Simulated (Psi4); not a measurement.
## Excited-state calculation, with input and output: C$_{2}$H$_{2}$F$_{2}$

- system: C$_{2}$H$_{2}$F$_{2}$, SMILES C=C(F)F
- method: TDDFT (wB97X)/cc-pVTZ, RKS (Psi4 1.11)

The geometry comes from this level: PBE0-D4/def2-TZVP.

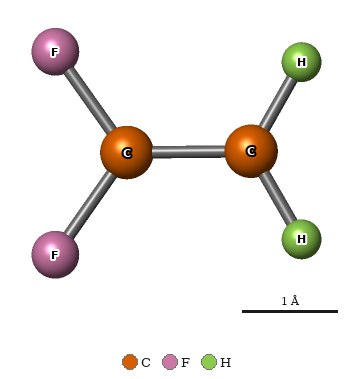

*The input geometry (ball-and-stick view, seen on its broad side).*

Input (c2h2f2.py)
```python
import psi4

psi4.set_memory(1600000000)
psi4.set_num_threads(1)
psi4.set_output_file('output.dat', False)

m = psi4.geometry("""
0 1
C     -0.21901926     0.89006100    -1.02876690
C      0.19842124    -0.74568593     0.79387394
F     -0.85963641    -0.68710442     3.03792372
F      1.73703625    -2.68737952     0.64817606
H      0.74493004     0.68143524    -2.81266836
H     -1.52236337     2.42792012    -0.72603278
units au
symmetry c1
""")

options = {'basis': 'cc-pVTZ', 'puream': True, 'scf_type': 'df', 'dft_radial_points': 99, 'dft_spherical_points': 590, 'df_basis_scf': 'def2-universal-jfit', 'save_jk': True}
psi4.set_options(options)

from psi4.driver.procrouting.response.scf_response import tdscf_excitations
result, w = psi4.energy('WB97X', return_wfn=True)
states = tdscf_excitations(w, states=4, tda=False)
for k, s in enumerate(states, 1):
    print(f"root {k}: {s['EXCITATION ENERGY'] * 27.211386:.4f} eV  f = {s['OSCILLATOR STRENGTH (LEN)']:.4f}  {s['SYMMETRY']}")
print('E =', round(result, 9))
```

Launched with:
```bash
python c2h2f2.py
```

Log
```
Psi4 1.11 release

   => Loading Basis Set <=

    Name: CC-PVTZ
    Role: ORBITAL
    Keyword: BASIS

         ---------------------------------------------------------
                                   SCF
                              RKS Reference
                        1 Threads,   1525 MiB Core
         ---------------------------------------------------------

  ==> Geometry <==

    Molecular point group: c1
    Full point group: C1

    Geometry (in Bohr), charge = 0, multiplicity = 1:

       Center              X                  Y                   Z               Mass
    ------------   -----------------  -----------------  -----------------  -----------------
         C           -0.463323318403     1.815562421028    -2.023024989712    12.000000000000
         C           -0.045882818403     0.179815491028    -0.200384149712    12.000000000000
         F           -1.103940468403     0.238397001028     2.043665630288    18.998403162730
         F            1.492732191597    -1.761878098972    -0.346082029712    18.998403162730
         H            0.500625981597     1.606936661028    -3.806926449712     1.007825032230
         H           -1.766667428403     3.353421541028    -1.720290869712     1.007825032230

  Running in c1 symmetry.

  Rotational constants: A =      0.37017  B =      0.35082  C =      0.18012 [cm^-1]
  Rotational constants: A =  11097.35414  B =  10517.30966  C =   5399.77448 [MHz]
  Nuclear repulsion =  118.253191779495239

  Charge       = 0
  Multiplicity = 1
  Electrons    = 32
  Nalpha       = 16
  Nbeta        = 16

  ==> Algorithm <==

  SCF Algorithm Type is DF.
  DIIS enabled.
  MOM disabled.
  Fractional occupation disabled.
  Guess Type is SAD.
  Energy threshold   = 1.00e-06
  Density threshold  = 1.00e-06
  Integral threshold = 1.00e-12

  ==> Primary Basis <==

  Basis Set: CC-PVTZ
    Blend: CC-PVTZ
    Number of shells: 52
    Number of basis functions: 148
    Number of Cartesian functions: 170
    Spherical Harmonics?: true
    Max angular momentum: 3

  ==> DFT Potential <==

   => LibXC <=

    Version 7.1.2

   => Composite Functional: WB97X <=

    wB97X Hyb-GGA Exchange-Correlation Functional

    Deriv               =              1
    GGA                 =           TRUE
    Meta                =          FALSE

    Exchange Hybrid     =           TRUE
    MP2 Hybrid          =          FALSE

   => Exchange-Correlation Functionals <=

    1.0000   wB97X range-separated functional

   => Exact (HF) Exchange <=

    0.8423            HF,LR [omega = 0.3000]
    0.1577               HF

   => LibXC Density Thresholds  <==

    XC_HYB_GGA_XC_WB97X:  1.00E-14

   => Molecular Quadrature <=

    Radial Scheme          =       TREUTLER
    Pruning Scheme         =           NONE
    Nuclear Scheme         =       TREUTLER

    Blocking Scheme        =         OCTREE
    BS radius alpha        =              1
    Pruning alpha          =              1
    Radial Points          =             99
    Spherical Points       =            590
    Total Points           =         335283
    Total Blocks           =           2454
    Max Points             =            256
    Max Functions          =            148
    Weights Tolerance      =       1.00E-15

   => Loading Basis Set <=

    Name: DEF2-UNIVERSAL-JFIT
    Role: JKFIT
    Keyword: DF_BASIS_SCF

  ==> Integral Setup <==

  DFHelper Memory: AOs need 0.111 GiB; user supplied 0.111 GiB.
  SCF_SUBTYPE=INCORE selected. In-core MEM_DF algorithm will be used.
  Using in-core AOs.

  ==> MemDFJK: Density-Fitted J/K Matrices <==

    J tasked:                   Yes
    K tasked:                   Yes
    wK tasked:                  Yes
    Omega:                3.000E-01
    Memory [MiB]:               113
    Algorithm:                 Core
    Schwarz Cutoff:           1E-12
    Mask sparsity (%):       0.7670
    Fitting Condition:        1E-10

   => Auxiliary Basis Set <=

  Basis Set: DEF2-UNIVERSAL-JFIT
    Blend: DEF2-UNIVERSAL-JFIT
    Number of shells: 70
    Number of basis functions: 218
    Number of Cartesian functions: 268
    Spherical Harmonics?: true
    Max angular momentum: 4

  Cached 50.0% of DFT collocation blocks in 0.563 [GiB].

  Minimum eigenvalue in the overlap matrix is 5.9309581554E-04.
  Reciprocal condition number of the overlap matrix is 9.8224043690E-05.
    Using symmetric orthogonalization.

  ==> Pre-Iterations <==

  SCF Guess: Superposition of Atomic Densities via on-the-fly atomic UHF (no occupation information).

   -------------------------
    Irrep   Nso     Nmo
   -------------------------
     A        148     148
   -------------------------
    Total     148     148
   -------------------------

  ==> Iterations <==

                           Total Energy        Delta E     RMS |[F,P]|

   @DF-RKS iter SAD:  -276.57214961523880   -2.76572e+02   0.00000e+00
   @DF-RKS iter   1:  -276.96119458821340   -3.89045e-01   3.97704e-03 ADIIS/DIIS
   @DF-RKS iter   2:  -277.01180857354012   -5.06140e-02   3.27860e-03 ADIIS/DIIS
   @DF-RKS iter   3:  -277.10485435436033   -9.30458e-02   3.56951e-04 ADIIS/DIIS
   @DF-RKS iter   4:  -277.10621980968364   -1.36546e-03   1.14313e-04 ADIIS/DIIS
   @DF-RKS iter   5:  -277.10637869475408   -1.58885e-04   2.66689e-05 DIIS
   @DF-RKS iter   6:  -277.10638828460372   -9.58985e-06   1.36162e-05 DIIS
   @DF-RKS iter   7:  -277.10639010133508   -1.81673e-06   4.93419e-06 DIIS
   @DF-RKS iter   8:  -277.10639045054296   -3.49208e-07   7.25402e-07 DIIS
  Energy and wave function converged.

  ==> Post-Iterations <==

   Electrons on quadrature grid:
      Ntotal   =   32.0000002251 ; deviation = 2.251e-07

    Orbital Energies [Eh]
    ---------------------

    Doubly Occupied:

       1A    -24.786741     2A    -24.786733     3A    -10.436137
       4A    -10.265027     5A     -1.427398     6A     -1.363051
       7A     -0.919052     8A     -0.768866     9A     -0.703982
      10A     -0.651067    11A     -0.644994    12A     -0.567250
      13A     -0.561733    14A     -0.548721    15A     -0.525468
      16A     -0.371983

    Virtual:

      17A      0.108983    18A      0.149212    19A      0.176414
      20A      0.233992    21A      0.265803    22A      0.280609
      23A      0.372711    24A      0.405422    25A      0.427139
      26A      0.450239    27A      0.457641    28A      0.553594
      29A      0.560718    30A      0.590022    31A      0.615922
      32A      0.616347    33A      0.665785    34A      0.748636
      35A      0.812482    36A      0.858714    37A      0.874241
      38A      0.895760    39A      0.935839    40A      0.970928
      41A      0.974836    42A      0.982443    43A      0.990354
      44A      1.093095    45A      1.176084    46A      1.208809
      47A      1.237220    48A      1.318130    49A      1.353912
      50A      1.359802    51A      1.380740    52A      1.529164
      53A      1.679344    54A      1.705685    55A      1.749178
      56A      1.851725    57A      1.930069    58A      2.024479
      59A      2.066123    60A      2.102283    61A      2.144195
      62A      2.183875    63A      2.326842    64A      2.328419
      65A      2.404267    66A      2.405558    67A      2.456496
      68A      2.496004    69A      2.574075    70A      2.610335
      71A      2.677615    72A      2.695232    73A      2.770585
      74A      2.802285    75A      2.838515    76A      2.866037
      77A      2.910402    78A      2.918077    79A      2.993586
      80A      3.075745    81A      3.098536    82A      3.110251
      83A      3.234404    84A      3.252290    85A      3.361356
      86A      3.371556    87A      3.400078    88A      3.410634
      89A      3.444364    90A      3.449757    91A      3.460616
      92A      3.529503    93A      3.622334    94A      3.747070
      95A      3.765633    96A      3.859416    97A      3.917109
      98A      3.999681    99A      4.055769   100A      4.132821
     101A      4.196644   102A      4.221518   103A      4.260307
     104A      4.430038   105A      4.537944   106A      4.719160
     107A      4.810913   108A      4.837443   109A      4.952477
     110A      4.980182   111A      4.994148   112A      5.047257
     113A      5.073935   114A      5.124446   115A      5.133655
     116A      5.429906   117A      5.785591   118A      6.003534
     119A      6.177848   120A      6.207908   121A      6.932301
     122A      6.940219   123A      6.945169   124A      6.945386
     125A      6.949579   126A      7.063725   127A      7.086874
     128A      7.176776   129A      7.284319   130A      7.306868
     131A      7.367563   132A      7.463432   133A      7.557039
     134A      8.115881   135A      8.363910   136A      8.435974
     137A      8.451615   138A      8.472058   139A      8.738839
     140A      8.871056   141A      8.879908   142A      8.993703
     143A      9.122027   144A      9.177192   145A     10.178990
     146A     11.542595   147A     11.798113   148A     13.895890

    Final Occupation by Irrep:
              A
    DOCC [    16 ]
    NA   [    16 ]
    NB   [    16 ]

  @DF-RKS Final Energy:  -277.10639045054296

   => Energetics <=

    Nuclear Repulsion Energy =            118.2531917794952392
    One-Electron Energy =                -616.4984957912430446
    Two-Electron Energy =                 244.3753917542840668
    DFT Exchange-Correlation Energy =     -23.2364781930792077
    Empirical Dispersion Energy =           0.0000000000000000
    VV10 Nonlocal Energy =                  0.0000000000000000
    Total Energy =                       -277.1063904505429605

Computation Completed

Properties will be evaluated at   0.000000,   0.000000,   0.000000 [a0]

Properties computed using the SCF density matrix

 Multipole Moments:

 ------------------------------------------------------------------------------------
     Multipole            Electronic (a.u.)      Nuclear  (a.u.)        Total (a.u.)
 ------------------------------------------------------------------------------------

 L = 1.  Multiply by 2.5417464519 to convert [e a0] to [Debye]
 Dipole X            :          0.7485538           -0.8221528           -0.0735989
 Dipole Y            :         -2.9329932            3.2212958            0.2883026
 Dipole Z            :          3.2681447           -3.5894198           -0.3212750
 Magnitude           :                                                    0.4378959

 ------------------------------------------------------------------------------------

	total time  =         16 seconds =       0.27 minutes

******************************************************************************************
**********                               WARNING                                **********
**********       The names of excited state variables changed between 1.5       **********
**********     and 1.6. For a quick solution, remove the symmetry specifier     **********
**********   from the variable name. For full details, see 'Notes on Psivars'   **********
**********                        in the documentation.                         **********
******************************************************************************************

         ---------------------------------------------------------
                         TDSCF excitation energies
         ---------------------------------------------------------

  ==> Options <==

     Residual threshold  : 1.0000e-04
     Initial guess       : denominators
     Reference           : RHF
     Solver type         : RPA (Hamiltonian)

  ==> Requested Excitations <==

      4 singlet states with A symmetry

  ==> Seeking the lowest 4 singlet states with A symmetry

                        Generalized Hamiltonian Solver

  ==> Options <==

    Max number of iterations        = 60
    Eigenvector tolerance           = 1.0000e-04
    Max number of expansion vectors = 800

  => Iterations <=
                              Max[D[value]]     Max[|R|]   # vectors
  HamiltonianSolver iter   1:   3.85437e-01  4.62330e-01     16
  HamiltonianSolver iter   2:   2.86693e-02  1.11157e-01     24
  HamiltonianSolver iter   3:   1.62481e-03  3.36698e-02     32
  HamiltonianSolver iter   4:   1.43124e-04  9.54155e-03     40
  HamiltonianSolver iter   5:   1.20510e-05  2.60896e-03     48
  HamiltonianSolver iter   6:   7.48513e-07  6.35676e-04     56
  HamiltonianSolver iter   7:   1.43118e-08  1.34434e-04     60
  HamiltonianSolver iter   8:   1.48140e-08  7.68553e-05     62      Converged

******************************************************************************************
**********                               WARNING                                **********
**********  Length-gauge rotatory strengths are **NOT** gauge-origin invariant  **********
******************************************************************************************

                                    Excitation Energy         Total Energy        Oscillator Strength             Rotatory Strength
     #   Sym: GS->ES (Trans)        au              eV              au          au (length)    au (velocity)    au (length)    au (velocity)
    ---- -------------------- --------------- --------------- --------------- --------------- --------------- --------------- ---------------
     1        A->A (1 A)       0.30041         8.17455        -276.80598       0.3816          0.3632         -0.0000         -0.0000
     2        A->A (1 A)       0.31617         8.60331        -276.79022       0.0317          0.0213         -0.0000         -0.0000
     3        A->A (1 A)       0.32306         8.79092        -276.78333       0.0000          0.0000          0.0000          0.0000
     4        A->A (1 A)       0.37643         10.24306       -276.72996       0.0064          0.0024         -0.0000         -0.0000

Contributing excitations and de-excitations
Only contributions with abs(coeff) > 1.00e-01 will be printed:

Excited State    1 (1 A):   0.30041 au   151.67 nm f = 0.3816
  Sums of squares: Xssq =  1.020612e+00; Yssq =  2.061211e-02; Xssq - Yssq =  1.000000e+00
     15a  ->  21a     0.105713 ( 1.118%)
     16a  ->  17a    -0.990270 (98.063%)
     16a  <-  17a     0.110218 ( 1.215%)

Excited State    2 (1 A):   0.31617 au   144.11 nm f = 0.0317
  Sums of squares: Xssq =  1.000436e+00; Yssq =  4.363591e-04; Xssq - Yssq =  1.000000e+00
     16a  ->  18a    -0.986658 (97.349%)
     16a  ->  20a    -0.122284 ( 1.495%)

Excited State    3 (1 A):   0.32306 au   141.04 nm f = 0.0000
  Sums of squares: Xssq =  1.000519e+00; Yssq =  5.191461e-04; Xssq - Yssq =  1.000000e+00
     16a  ->  19a    -0.941126 (88.572%)
     16a  ->  21a     0.308363 ( 9.509%)
     16a  ->  26a    -0.117709 ( 1.386%)

Excited State    4 (1 A):   0.37643 au   121.04 nm f = 0.0064
  Sums of squares: Xssq =  1.000841e+00; Yssq =  8.412937e-04; Xssq - Yssq =  1.000000e+00
     14a  ->  17a     0.141440 ( 2.001%)
     16a  ->  18a     0.110695 ( 1.225%)
     16a  ->  20a    -0.947841 (89.840%)
     16a  ->  22a     0.212839 ( 4.530%)

******************************************************************************************
**********                               WARNING                                **********
**********       The names of excited state variables changed between 1.5       **********
**********     and 1.6. For a quick solution, remove the symmetry specifier     **********
**********   from the variable name. For full details, see 'Notes on Psivars'   **********
**********                        in the documentation.                         **********
******************************************************************************************
```

Standard output
```
root 1: 8.1746 eV  f = 0.3816  A
root 2: 8.6033 eV  f = 0.0317  A
root 3: 8.7909 eV  f = 0.0000  A
root 4: 10.2431 eV  f = 0.0064  A
E = -277.106390451
```

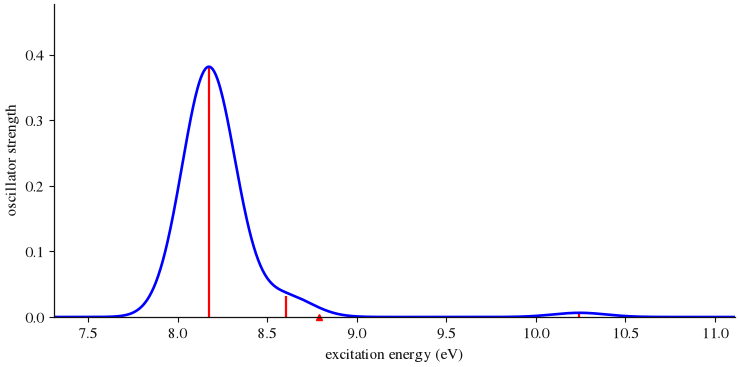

*Computed excitations as sticks (degenerate states added up, dark ones marked on the axis), with a Gaussian envelope of 0.35 eV full width at half maximum, scaled to the tallest.*

Of the 4 states the lowest lies at 8.17 eV (f = 0.382); the strongest line is at 8.17 eV, or 152 nm (f = 0.382).

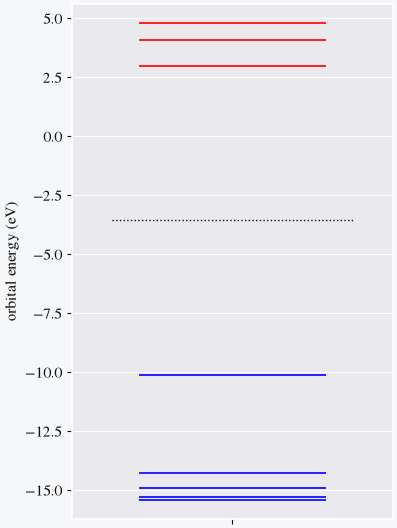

*Orbital energies near the frontier; the dotted line parts filled from empty levels, and levels within 0.02 eV of each other stand side by side.*

Highest filled −10.12 eV, lowest empty 2.97 eV, 13.09 eV apart.

Summary

| quantity | value |
| --- | --- |
| outcome | converged |
| total energy | −277.106390 hartree |
| basis functions | 148 |
| HOMO | −10.12 eV |
| LUMO | 2.97 eV |
| dipole moment | 1.11 D |
| lowest excitation | 8.17 eV |
| hardware | 1 thread of Intel Xeon @ 2.90GHz (Ice Lake), 16 GiB of memory available, shared host |
| wall time | 98 s |
| peak memory | 0.94 GiB |

Notes

These settings are looser than, or depart from, a standard set-up, so the numbers are not reference values for this system. The record of the run, not the program, notes: Coulomb fitting set used for exchange.
